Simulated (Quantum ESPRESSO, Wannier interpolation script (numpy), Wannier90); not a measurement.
# 1T MoBrI monolayer: anomalous Hall and Nernst conductivities from Wannier functions, part 3 of 3

Wanted: a Wannier model of 1T MoBrI monolayer with spin–orbit coupling, checked against the run, and its Hall response.

Quantum ESPRESSO and Wannier90; PBE, plane waves, spinors with spin–orbit coupling; Wannier interpolation.

So far. Step 3 (Relaxation): Over 11 geometries the lattice constant goes from 3.861 to 3.872 Å and the thickness between the outer atoms from 3.16 to 3.15 Å; the total force ends at 0.012 eV/Å. Step 4 (SCF on spinors): The run ends ferromagnetic, in the typed pattern.

## 10. Berry-phase sums

Level of this step: Wannier interpolation of PBE plane-wave DFT on spinors with spin-orbit coupling, PseudoDojo norm-conserving fully relativistic potentials; rigid bands, intrinsic parts; majority spin along the axis (Wannier interpolation script (numpy)).

Now the model is summed over the zone. Several meshes show the convergence; the finer ones use the symmetry of the state to skip equivalent points.

A script takes Wannier90's subspace and gauge as they are, with no iterations of its own, and reads the exact spin matrices. Pairs of states closer than 0.02 eV are damped in the spin and orbital sums (the key broadening serves the optics alone). Meshes are rounded to multiples of the Wannier mesh, and the results are averaged over the point group, which imposes its zeros and equalities. The cell holds 16.3 Å along the normal, vacuum included. Logs give S/cm of that cell; tables and results give the sheet's conductance, and components with a current or field along the normal have no meaning. The axis is that of the majority spin, which the programs print as a positive magnetization.

berry.in

```
seed = w
model = wannier90
reduce_mesh = true
fermi_energy = 1.33744
temperature = 100
threads = 4
electrons = 20
moments = -0.000 -0.000 1.555  0.000 -0.000 0.021  0.000 -0.000 0.001
meshes = 48 48 1  104 104 1  156 156 1
outer_window = -15.77 17.79
frozen_window = -15.77 4.34
broadening = 0.05
plane = -0.5 -0.5 -0.0  1 0 0  0 1 0
plane_points = 61
node_window = 0.2
node_mesh = 14
```

Run with:

```
$ python berry.py berry.in
```

What it wrote:

```text
Wannier interpolation of Berry-phase quantities

 bands 94, functions 28, k-points 16 (4 4 1), neighbours 8
 states in the outer window: 80 to 93; frozen: 26 to 28
 subspace: Omega_I = 38.7022 A^2 [...]; least singular value of the projections 1.85e-01; [...]; share on the trial orbitals 0.9279
 total spread 51.6957 A^2
   n      centre (A)                     spread (A^2)
   1    0.0000    0.0000    7.4890     4.7902
   2    0.0000    0.0000    7.1758     3.7057
   3    0.0000    0.0000    8.1514     1.4084
   4    0.0000    0.0000    8.1673     1.6569
   5    0.0000    0.0073    8.1574     1.4830
   6    0.0000    0.0104    8.1422     1.6755
[...]
sums are averaged over 6 operations of the point group (3 with time reversal)
 Fermi level of the model for 20 electrons at 100 K: 1.3522 eV (+15 meV from the typed one)
 model ready after 2 s

 anomalous Hall conductivity at the Fermi level (S/cm)
   mesh            T = 0: yz          zx          xy    |  T: yz          zx          xy       seconds   points summed
   48   48    1          0.0         0.0       -25.0  |         0.0         0.0       -24.7       2.4      2304
  104  104    1          0.0         0.0       -25.1  |         0.0         0.0       -24.5       2.0      2016
  156  156    1          0.0         0.0       -24.3  |         0.0         0.0       -24.4       3.4      4384
 mesh 48 48 1: spin Hall z:xy x:yz y:zx     -14.2      -0.6      -1.9; orbital    -397.0     -76.1     504.4; Nernst   0.000   0.000   0.107
 mesh 104 104 1: spin Hall z:xy x:yz y:zx     -14.1      -0.6      -1.9; orbital    -395.2     -76.1     503.3; Nernst   0.000   0.000   0.112
 mesh 156 156 1: spin Hall z:xy x:yz y:zx     -14.0      -0.6      -1.9; orbital    -395.7     -76.1     505.0; Nernst   0.000   0.000   0.111
 largest part removed by the averaging on the shifted mesh 48 48 1 (noise of model and mesh): ahc 0, shc 0, ohc 1

 at the Fermi level, T = 100 K: states below 20.000, density of states 1.035 /eV a cell
 anomalous Nernst conductivity yz zx xy (A/(m K)):     0.000     0.000     0.111
 plasma energies xx yy zz (eV):    1.514    1.514    0.000
 spin moment of the model (muB):    0.000    0.000    1.994
 orbital moment about the atoms (muB):   0.0000   0.0000   0.0296
 spin Hall conductivity ((hbar/e) S/cm); rows current, columns field
   x       -10.2        0.0        0.0
             0.0       10.2       -0.6
             0.0        1.9        0.0
   y         0.0       10.2        0.6
            10.2        0.0        0.0
            -1.9        0.0        0.0
   z         0.0      -14.0        0.0
            14.0        0.0        0.0
             0.0        0.0        0.0
 orbital (atom-centred) Hall conductivity ((hbar/e) S/cm); rows current, columns field
   x      -101.0        0.0        0.0
             0.0      101.0      -76.1
             0.0     -505.0        0.0
   y         0.0      101.0       76.1
           101.0        0.0        0.0
           505.0        0.0        0.0
   z         0.0     -395.7        0.0
           395.7        0.0        0.0
             0.0        0.0        0.0
 Berry curvature dipole D_ab:   0.0000  -0.0004   0.0000   0.0004   0.0000   0.0000   0.0000   0.0000   0.0000

[...]
curvature map on 61 x 61 points: largest |Omega| x y z (A^2)        1.7        1.7       21.0

 touching points of neighbouring bands within 0.2 eV: 0 found (0 s; the search isn't exhaustive)
    k (fractional)              lower band  E-EF (eV)  Chern number

 done after 13 s
```

Wall time 14 s (4 threads of Arm Neoverse N1, shared host); peak memory 0.14 GiB.

The model follows the run's bands within 1.5 eV of the Fermi energy to 24 meV r.m.s. and 110 meV at worst, inside the 50 and 400 meV that were set as limits.

On the meshes from coarse to fine the Hall conductance at 100 K reads -0.104, -0.103 and -0.103 e²/h. The value is small.

On the meshes from coarse to fine the spin Hall component z:xy at 100 K reads -0.060, -0.059 and -0.059 (hbar/e) e²/h. The value is small.

T = 100 K, mesh [156, 156, 1]. The anomalous Hall conductivity, xy by shift of the Fermi energy, zero at the neutral filling:

```
shift of the Fermi energy (eV)  anomalous Hall conductivity, xy (e²/h)
                         -1.50                                  -0.708
                         -1.25                                   0.088
                         -1.00                                   0.034
                         -0.75                                    1.50
                         -0.50                                   0.013
                         -0.25                                   0.118
                          0.00                                  -0.102
                          0.25                                  -0.111
                          0.50                                  -0.199
                          0.75                                  -0.931
                          1.00                                  -0.593
                          1.25                                    1.39
                          1.50                                   0.798
```

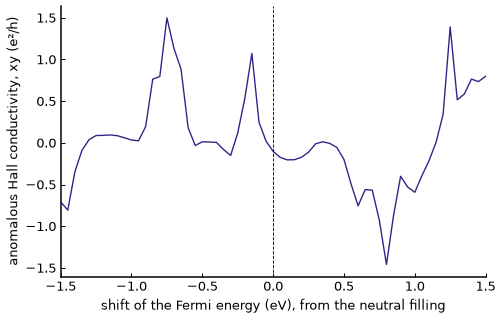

Anomalous Hall conductivity, xy, plotted against shift of the Fermi energy.

T = 100 K, mesh [156, 156, 1]. Table of spin Hall conductivity, z:xy by shift of the Fermi energy, zero at the neutral filling:

```
shift of the Fermi energy (eV)  spin Hall conductivity, z:xy ((hbar/e) e²/h)
                          -1.4                                         0.167
                          -1.2                                       -0.0480
                          -1.0                                         -0.02
                          -0.8                                        -0.586
                          -0.6                                       -0.0810
                          -0.4                                        -0.004
                          -0.2                                         0.223
                           0.0                                       -0.0590
                           0.2                                        -0.102
                           0.4                                        -0.021
                           0.6                                        -0.495
                           0.8                                        -0.572
                           1.0                                         0.272
                           1.2                                        -0.177
                           1.4                                        0.0420
```

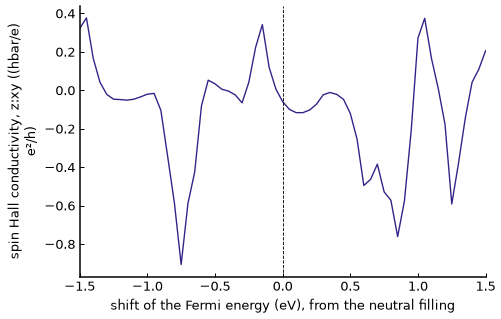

Spin Hall conductivity, z:xy against shift of the Fermi energy.

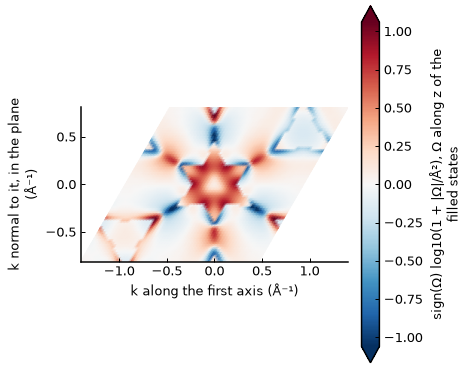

Sign(Ω) log10(1 + |Ω|/Å²), Ω along z of the filled states over k along [1.0, 0.0, 0.0] and k along [0.0, 1.0, 0.0].

## 11. Results

```
state                                                     : ferromagnetic
anomalous Hall conductivity at 100 K, σ_xy                : -0.103 e²/h
anomalous Nernst conductivity at 100 K                    : 0.18 nA/K, in doubt
spin Hall conductivity z:xy (spin:current,field) at 100 K : -0.059 (hbar/e) e²/h
Wannier functions                                         : 28, miss along the path 24 meV r.m.s. near the Fermi energy
```

In words: At 100 K the intrinsic Hall conductivity of the sheet is -0.103 e²/h. The spin Hall conductivity z:xy is -0.059 (hbar/e) e²/h. In doubt: the Nernst value (not checked against a second model). A shift of the Fermi energy by ±0.1 eV moves the largest component between -0.204 and 0.249 e²/h, so doping, disorder or another functional can change it much. The curvature on the map reaches about 21 Å². In the results only the spin Hall component with the spin along the moments is given; where spin–orbit splittings are small, it also hangs on the damping of close pairs (0.02 eV here). Only the intrinsic part is computed; wherever there are carriers, scattering adds side-jump and skew parts of either sign. The typed magnetic state was kept; it was not shown to be the lowest, and a real sample may order otherwise. Without a Hubbard U, semilocal functionals describe the d shells of such compounds poorly.

[Logs and program files are shortened in this print: banners, set-up blocks, solver, clock and traceback lines can be left out without a mark of their own.]

[Logs are printed without paths, hosts, clocks, repeated set-up lines and the standing remarks that a program may print on its own settings, such as how far it seeks lower states.]

[Hosts, paths, dates, database ids (printed as entryN), source tags and the programs' standing remarks are cut or masked in the printed files.]

[Where a cell is said to come from a database of computed structures, the database is the Materials Project.]

[Lattice constants of own cells that a recipe calls measured were typed without a cited source.]

[This study's Quantum ESPRESSO runs used version 7.5.]
